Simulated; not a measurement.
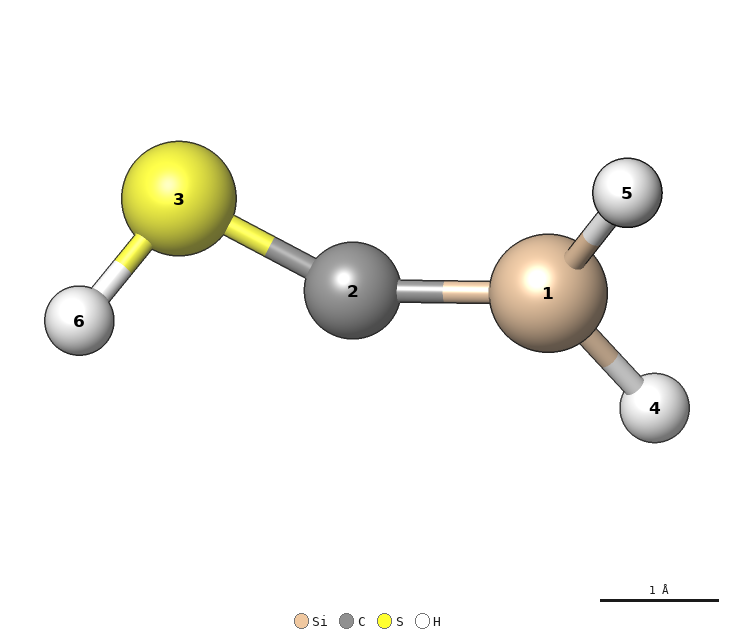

Numbered structure. The species is neutral and a spin doublet. The computed structure is the end point of a PBE-D4/def2-SVP optimisation. No frequency run is at hand to confirm it as a minimum.

Describe the coordination of atom 3.

S3 has 2 neighbours (C2 at 1.67, H6 at 1.38 Å); the arrangement is bent.

How are the neighbours of atom 2 arranged?

C2 has 2 neighbours (Si1 at 1.70, S3 at 1.67 Å); the arrangement is bent.

Describe the coordination of atom 1.

Si1 has 3 neighbours (C2 at 1.70, H4 at 1.49, H5 at 1.50 Å); the arrangement is trigonal planar.

Time and hardware: the run behind this (6 atoms in its input) needed 15 s on 2 threads of Arm Neoverse V1. The host was shared, so the time is rough. The program was a development build.
